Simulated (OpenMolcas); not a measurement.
# A workflow on doublet AlH3O+

Aim: a single-point energy (ROHF/STO-3G), then a single-point energy (CASSCF(3,3)/STO-3G), then a single-point energy (CASPT2(3,3)/STO-3G), then a single-point energy (SC-NEVPT2(3,3)/STO-3G), then a single-point energy (MRCI(3,3)/STO-3G) of doublet AlH3O+. 

The results are computed with OpenMolcas 26.06.

1 further run of the same task is left out (set aside as unsound or not needed).

### Step 1. The molecule

AlH3O+: 5 atoms, total charge +1, spin state doublet. As SMILES of the parent species, `[H][Al]([H])[OH]`. Geometry: a GFN2-xTB relaxation, a rough one for these elements and not checked as a minimum. That shape belongs to the parent species and isn't relaxed for this state.

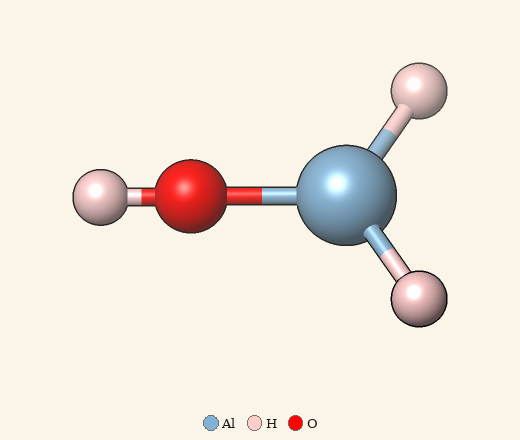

Viewed from a chosen angle; aluminium light blue, hydrogen pink, oxygen red.

### Step 2. A single-point energy at ROHF/STO-3G (run 1)

Contents of step1.input:

```
&GATEWAY
  BasLib=$CurrDir
  Coord
  5
  bohr
  Al     0.51357087     0.85249325    -0.20649037
  H      3.39957950     0.78845043    -0.41834757
  H     -0.90899606     3.34294441    -0.58923550
  O     -1.04964838    -1.73860473     0.42832532
  H     -1.95450594    -3.24528337     0.78574812
  Basis=STO-3G
  Group=NoSym

&SEWARD

&SCF
  UHF
  Charge=1
  Spin=2
  Scramble=0.25
  PrOrbitals=1 1

&RASSCF
  FileOrb=$Project.UnaOrb
  Spin=2
  Nactel=1 0 0
  Inactive=11
  Ras2=1
  OutOrbitals=Canonical
  OrbListing=Nothing
```

The basis set STO-3G is read from a file made from the Basis Set Exchange's data (not shown).

Launch:

```console
$ export MOLCAS_MEM=1860
$ pymolcas step1.input > step1.log
```

What it wrote:

```text
--- Start Module: gateway ---
[...]
--- Stop Module: gateway /rc=_RC_ALL_IS_WELL_ ---
[...]
      Basis functions           17
[...]
--- Start Module: scf ---
[...]
       Convergence after  25 Iterations
[...]
::    Total SCF energy                               -314.3836028796
[...]
      Total spin, S                                     0.5031795352
[...]
--- Stop Module: scf /rc=_RC_ALL_IS_WELL_ ---
--- Start Module: rasscf ---
[...]
      Number of active orbitals                  1
[...]
      Spin quantum number                      0.5
[...]
      Active orbitals                            1
[...]
      Number of CSFs                             1
[...]
      Number of root(s) required                 1
[...]
      Convergence after  7 iterations
[...]
      printout of CI-coefficients larger than  0.05 for root  1
      energy=    -314.381404
      conf/sym  1     Coeff  Weight
             1  u   1.00000 1.00000
      Natural orbitals and occupation numbers for root  1
      sym 1:   1.000000
      ************************************************************************************************************************
      *                                                    Final results                                                     *
[...]
::    RASSCF root number  1 Total energy:   -314.38140351
[...]
      Total electronic charge=   23.000000
      Total            charge=    1.000000
[...]
      Dipole Moment (debye):
      Origin of the operator (angstrom)=   -0.0275   -0.0450    0.0121
                   X= -1.8439E+00               Y= -3.0662E+00               Z=  7.3666E-01           Total=  3.6530E+00
      Center of Charge (angstrom)
[...]
--- Stop Module: rasscf /rc=_RC_ALL_IS_WELL_ ---
[...]
```

Wall time 2.3 s (1 thread of Arm Neoverse V2, shared host); peak memory 0.36 GiB.

### Step 3. The energy at CASSCF(3,3)/STO-3G (run 2)

Contents of step2.input:

```
* AlH3O CASSCF

&GATEWAY
 BasLib = $CurrDir
 Coord
 5
 bohr
 Al     0.51357087     0.85249325    -0.20649037
 H      3.39957950     0.78845043    -0.41834757
 H     -0.90899606     3.34294441    -0.58923550
 O     -1.04964838    -1.73860473     0.42832532
 H     -1.95450594    -3.24528337     0.78574812
 Basis = STO-3G
 Group = NoSym

&SEWARD

&RASSCF
 FileOrb = $CurrDir/step1.RasOrb
 Spin = 2
 Nactel = 3 0 0
 Inactive = 10
 Ras2 = 3
 OrbListing = Nothing
 OrbAppear = Compact
```

The basis set STO-3G is read from a file made from the Basis Set Exchange's data (not shown).

Launch:

```console
$ export MOLCAS_MEM=1860
$ pymolcas step2.input > step2.log
```

What it wrote:

```text
--- Start Module: gateway ---
[...]
--- Stop Module: gateway /rc=_RC_ALL_IS_WELL_ ---
--- Start Module: seward ---
[...]
      Basis functions           17
--- Stop Module: seward /rc=_RC_ALL_IS_WELL_ ---
--- Start Module: rasscf ---
[...]
      Number of active orbitals                  3
[...]
      Spin quantum number                      0.5
[...]
      Active orbitals                            3
[...]
      Number of CSFs                             8
[...]
      Number of root(s) required                 1
[...]
      Convergence after 29 iterations
[...]
      printout of CI-coefficients larger than  0.05 for root  1
      energy=    -314.399590
      conf/sym  111     Coeff  Weight
             1  2u0  -0.99187 0.98382
             8  0u2  -0.11711 0.01371
      Natural orbitals and occupation numbers for root  1
      sym 1:   1.968990   1.000631   0.030379
      ************************************************************************************************************************
      *                                                    Final results                                                     *
[...]
::    RASSCF root number  1 Total energy:   -314.39959026
[...]
      Total electronic charge=   23.000000
      Total            charge=    1.000000
[...]
      Dipole Moment (debye):
      Origin of the operator (angstrom)=   -0.0275   -0.0450    0.0121
                   X= -1.7179E+00               Y= -3.0079E+00               Z=  7.1535E-01           Total=  3.5370E+00
      Center of Charge (angstrom)
[...]
--- Stop Module: rasscf /rc=_RC_ALL_IS_WELL_ ---
[...]
```

Wall time 1.9 s (1 thread of Arm Neoverse V2, shared host); peak memory 0.37 GiB.

### Step 4. A single-point energy at CASPT2(3,3)/STO-3G (run 3)

Contents of step3.inp:

```
* AlH3O CASPT2
>>> EXPORT MOLCAS_PRINT=2

&GATEWAY
  BasLib=$CurrDir
  Coord
  5
  bohr
  Al     0.51357087     0.85249325    -0.20649037
  H      3.39957950     0.78845043    -0.41834757
  H     -0.90899606     3.34294441    -0.58923550
  O     -1.04964838    -1.73860473     0.42832532
  H     -1.95450594    -3.24528337     0.78574812
  Basis=STO-3G
  Group=NoSym

&SEWARD

&RASSCF
  FileOrb=$CurrDir/step2.RasOrb
  Spin=2
  Nactel=3 0 0
  Inactive=10
  Ras2=3
  OrbListing=Nothing
  OrbAppear=Compact

&CASPT2
  Imaginary=0.1
  Frozen=6
```

The basis set STO-3G is read from a file made from the Basis Set Exchange's data (not shown).

Launch:

```console
$ export MOLCAS_MEM=1860
$ pymolcas step3.inp > step3.log
```

What it wrote:

```text
--- Start Module: gateway ---
[...]
--- Stop Module: gateway /rc=_RC_ALL_IS_WELL_ ---
[...]
      Basis functions           17
[...]
--- Start Module: rasscf ---
[...]
      Number of active orbitals                  3
[...]
      Spin quantum number                      0.5
[...]
      Active orbitals                            3
[...]
      Number of CSFs                             8
[...]
      Number of root(s) required                 1
[...]
      Convergence after  4 iterations
[...]
      printout of CI-coefficients larger than  0.05 for root  1
      energy=    -314.399590
      conf/sym  111     Coeff  Weight
             1  2u0  -0.99187 0.98382
             8  0u2  -0.11711 0.01371
      Natural orbitals and occupation numbers for root  1
      sym 1:   1.968990   1.000631   0.030379
      ************************************************************************************************************************
      *                                                    Final results                                                     *
[...]
::    RASSCF root number  1 Total energy:   -314.39959026
[...]
      Total electronic charge=   23.000000
      Total            charge=    1.000000
[...]
      Dipole Moment (debye):
      Origin of the operator (angstrom)=   -0.0275   -0.0450    0.0121
                   X= -1.7179E+00               Y= -3.0079E+00               Z=  7.1534E-01           Total=  3.5370E+00
      Center of Charge (angstrom)
[...]
--- Stop Module: rasscf /rc=_RC_ALL_IS_WELL_ ---
--- Start Module: caspt2 ---
[...]
      E2 (Variational):          -0.0393795071
      Total energy:            -314.4389697654
[...]
      Reference weight:           0.98239
[...]
::    CASPT2 Root  1     Total energy:   -314.43896977
[...]
--- Stop Module: caspt2 /rc=_RC_ALL_IS_WELL_ ---
[...]
```

Run time: 1.6 s. Hardware: 1 thread of Arm Neoverse V2, shared host; peak memory 0.37 GiB.

### Step 5. A single-point energy at SC-NEVPT2(3,3)/STO-3G (run 4)

Contents of step4.inp:

```
* AlH3O NEVPT2
>>> EXPORT MOLCAS_PRINT=2
&GATEWAY
BasLib
$CurrDir
Coord
5
bohr
Al     0.51357087     0.85249325    -0.20649037
H      3.39957950     0.78845043    -0.41834757
H     -0.90899606     3.34294441    -0.58923550
O     -1.04964838    -1.73860473     0.42832532
H     -1.95450594    -3.24528337     0.78574812
Basis
STO-3G
Group
NoSym
&SEWARD
&RASSCF
FileOrb
$CurrDir/step2.RasOrb
Spin
2
Nactel
3 0 0
Inactive
10
Ras2
3
OrbListing
Nothing
OrbAppear
Compact
&CASPT2
SC-NEVPT2
Frozen
6
```

The basis set STO-3G is read from a file made from the Basis Set Exchange's data (not shown).

Launch:

```console
$ export MOLCAS_MEM=1860
$ pymolcas step4.inp > step4.log
```

What it wrote:

```text
--- Start Module: gateway ---
[...]
--- Stop Module: gateway /rc=_RC_ALL_IS_WELL_ ---
[...]
      Basis functions           17
[...]
--- Start Module: rasscf ---
[...]
      Number of active orbitals                  3
[...]
      Spin quantum number                      0.5
[...]
      Active orbitals                            3
[...]
      Number of CSFs                             8
[...]
      Number of root(s) required                 1
[...]
      Convergence after  4 iterations
[...]
      printout of CI-coefficients larger than  0.05 for root  1
      energy=    -314.399590
      conf/sym  111     Coeff  Weight
             1  2u0  -0.99187 0.98382
             8  0u2  -0.11711 0.01371
      Natural orbitals and occupation numbers for root  1
      sym 1:   1.968990   1.000631   0.030379
      ************************************************************************************************************************
      *                                                    Final results                                                     *
[...]
::    RASSCF root number  1 Total energy:   -314.39959026
[...]
      Total electronic charge=   23.000000
      Total            charge=    1.000000
[...]
      Dipole Moment (debye):
      Origin of the operator (angstrom)=   -0.0275   -0.0450    0.0121
                   X= -1.7179E+00               Y= -3.0079E+00               Z=  7.1534E-01           Total=  3.5370E+00
      Center of Charge (angstrom)
[...]
--- Stop Module: rasscf /rc=_RC_ALL_IS_WELL_ ---
--- Start Module: caspt2 ---
[...]
      E2 (Variational):          -0.0382821146
[...]
      E2 (Variational):          -0.0381310777
      Total energy:            -314.4377213360
[...]
      Reference weight:           0.98374
[...]
::    SC-NEVPT2 Root  1     Total energy:   -314.43772134
[...]
--- Stop Module: caspt2 /rc=_RC_ALL_IS_WELL_ ---
[...]
```

It took 1.6 s on 1 thread of Arm Neoverse V2, shared host; peak memory 0.37 GiB.

### Step 6. The energy at MRCI(3,3)/STO-3G (run 5)

Contents of step5.inp:

```
>>> EXPORT MOLCAS_PRINT=2

&GATEWAY
  BASLIB=$CurrDir
  COORD
  5
  bohr
  Al     0.51357087     0.85249325    -0.20649037
  H      3.39957950     0.78845043    -0.41834757
  H     -0.90899606     3.34294441    -0.58923550
  O     -1.04964838    -1.73860473     0.42832532
  H     -1.95450594    -3.24528337     0.78574812
  BASIS=STO-3G
  GROUP=NoSym

&SEWARD

&RASSCF
  FILEORB=$CurrDir/step2.RasOrb
  SPIN=2
  NACTEL=3 0 0
  INACTIVE=10
  RAS2=3
  ORBLISTING=Nothing
  ORBAPPEAR=Compact

&MOTRA
  LUMORB
  FROZEN=6

&GUGA
  ELECTRONS=11
  SPIN=2
  INACTIVE=4
  ACTIVE=3
  CIALL=1

&MRCI
  SDCI
```

The basis set STO-3G is read from a file made from the Basis Set Exchange's data (not shown).

Launch:

```console
$ export MOLCAS_MEM=1860
$ pymolcas step5.inp > step5.log
```

What it wrote:

```text
--- Start Module: gateway ---
[...]
--- Stop Module: gateway /rc=_RC_ALL_IS_WELL_ ---
[...]
      Basis functions           17
[...]
      Number of active orbitals                  3
[...]
      Spin quantum number                      0.5
[...]
      Active orbitals                            3
[...]
      Number of CSFs                             8
[...]
      Number of root(s) required                 1
[...]
      Convergence after  4 iterations
[...]
      printout of CI-coefficients larger than  0.05 for root  1
      energy=    -314.399590
      conf/sym  111     Coeff  Weight
             1  2u0  -0.99187 0.98382
             8  0u2  -0.11711 0.01371
      Natural orbitals and occupation numbers for root  1
      sym 1:   1.968990   1.000631   0.030379
      ************************************************************************************************************************
      *                                                    Final results                                                     *
[...]
::    RASSCF root number  1 Total energy:   -314.39959026
[...]
      Dipole Moment (debye):
      Origin of the operator (angstrom)=   -0.0275   -0.0450    0.0121
                   X= -1.7179E+00               Y= -3.0079E+00               Z=  7.1534E-01           Total=  3.5370E+00
      Center of Charge (angstrom)
[...]
--- Start Module: guga ---
[...]
--- Stop Module: guga /rc=_RC_ALL_IS_WELL_ ---
[...]
       (But an ACPF correction will be computed)
       USE THE DEFAULT ACPF G-VALUE GFAC=  0.18181818181818182
[...]
                      CI ENERGY:  -314.45631549
[...]
                ACPF CORRECTION:    -0.00253510
[...]
      Total electronic charge=   23.000000
      Total            charge=    1.000000
[...]
     ACPF CORRECTION:     -0.00253510
[...]
  CI State   1     Total energy:   -314.45631549     QDav:     -0.00312954     QACPF:     -0.00253510
[...]
```

Wall time 1.8 s (1 thread of Arm Neoverse V2, shared host); peak memory 0.37 GiB.

### Step 7. What came out

| quantity | value |
| --- | --- |
| run 1, ROHF/STO-3G: total energy | -314.38140 Eh |
| run 2, CASSCF(3,3)/STO-3G | no result (a known fault or a wrong state: its values are left out) |
| run 3, CASPT2(3,3)/STO-3G | no result (a known fault or a wrong state: its values are left out) |
| run 4, SC-NEVPT2(3,3)/STO-3G | no result (a known fault or a wrong state: its values are left out) |
| run 5, MRCI(3,3)/STO-3G | no result (a known fault or a wrong state: its values are left out) |

In words: 4 of the 5 runs ended normally but are set aside, since settings or state are in doubt.
